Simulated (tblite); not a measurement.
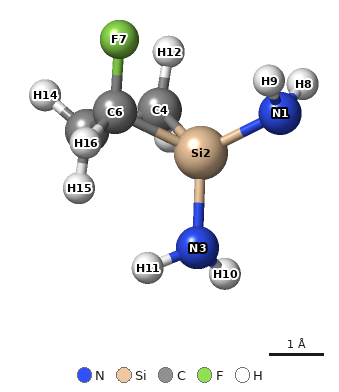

Starting structure of C3H9FN2Si. Style: ball-and-stick. Shown at a tilt.

The calculation used GFN2-xTB geometry optimisation, gas phase in tblite.

```xyz
16

N     1.4922    1.8240   -0.1999
Si    0.7147    0.2520    0.0006
N     1.8094   -1.1000    0.3815
C    -0.7243   -0.0836   -1.1000
C    -1.3335   -0.8842    0.0590
C    -0.8377    0.1779    1.0122
F    -1.5690    1.3553    1.0059
H     1.2692    2.1799   -1.1477
H     1.1474    2.4850    0.5189
H     2.3165   -1.4800   -0.4238
H     1.4117   -1.8022    1.0257
H    -1.2966    0.8167   -1.3800
H    -0.4960   -0.7216   -1.9532
H    -2.4247   -0.9209   -0.0244
H    -0.8034   -1.8303    0.1688
H    -0.6836   -0.2589    2.0451
```

Question: Where does the relaxation end?

Answer: The largest move after the best rigid fit is that of H15, 1.54 Å. Largest moves by element: H 1.54 Å, F 0.92 Å, C 0.59 Å, N 0.48 Å, Si 0.10 Å. Among the contacts that change: Si2–C6 1.854 → 1.935 Å, Si2–C4 1.842 → 1.916 Å, Si2–N3 1.781 → 1.722 Å, N1–Si2 1.765 → 1.720 Å. Bond angles that change, for instance: C4–C5–C6 88.8° → 100.6°, N1–Si2–N3 115.4° → 105.7°, Si2–N1–H8 108.4° → 117.6°. Among other motions, torsion angles change about N1–Si2 by about 70°, C4–C5 by about 50°, C5–C6 by about 50°. After 119 geometry steps the energy has fallen by 128.8 kJ/mol.

The structure at the end:

```xyz
16

N     1.2526    1.7326   -0.4281
Si    0.6899    0.1596   -0.0172
N     2.0831   -0.7170    0.4887
C    -0.6637   -0.5048   -1.1999
C    -1.7242   -0.4592   -0.0804
C    -0.8423   -0.1175    1.1323
F    -1.3155    0.9960    1.8194
H     0.5615    2.4361   -0.6350
H     1.9772    2.1275    0.1501
H     2.9328   -0.5787   -0.0324
H     1.9836   -1.6868    0.7389
H    -0.9273    0.1008   -2.0629
H    -0.4990   -1.5183   -1.5600
H    -2.4411    0.3442   -0.2426
H    -2.2743   -1.3914    0.0380
H    -0.8011   -0.9139    1.8798
```

The end point in the same view:

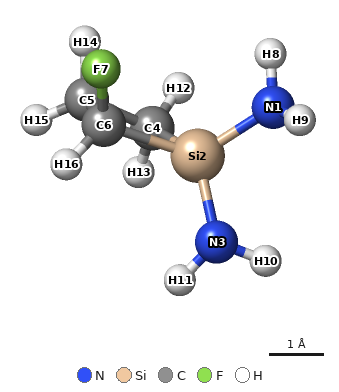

Cost: the GFN2-xTB geometry optimisation behind this (16 atoms in its input) needed 2.3 s (wall time) on one thread of Intel Xeon at 2.5 GHz, with a peak memory of 0.18 GiB. The host was shared with other jobs, which can slow a run.
